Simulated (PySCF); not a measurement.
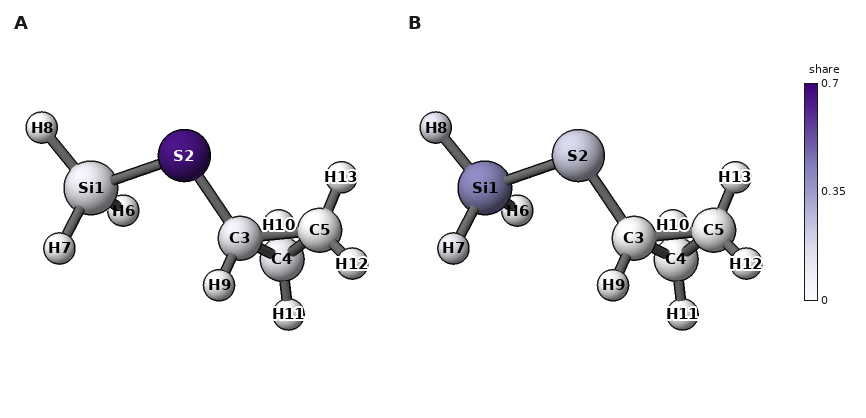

Each panel colours the atoms by their Löwdin share in one orbital (up to four of the largest shares; other atoms are shown as zero). Geometry: a frame of a GFN2-xTB molecular-dynamics simulation, not a minimum. Level of theory: PBE0/def2-SVPD (PySCF 2.14.0).

> The panels show the HOMO, LUMO, in some order. Which is which?

A: HOMO, −6.74 eV; S2 0.65, C3 0.09, Si1 0.09, C4 0.07
B: LUMO, 0.19 eV; Si1 0.40, S2 0.20, H8 0.13, H7 0.10

Timing: the TDDFT PBE0/def2-SVPD run behind this (13 atoms in its input) took 19 s of wall time on one thread of Arm Neoverse V1, with a peak memory of 0.73 GiB. The host was shared, so the time is rough.
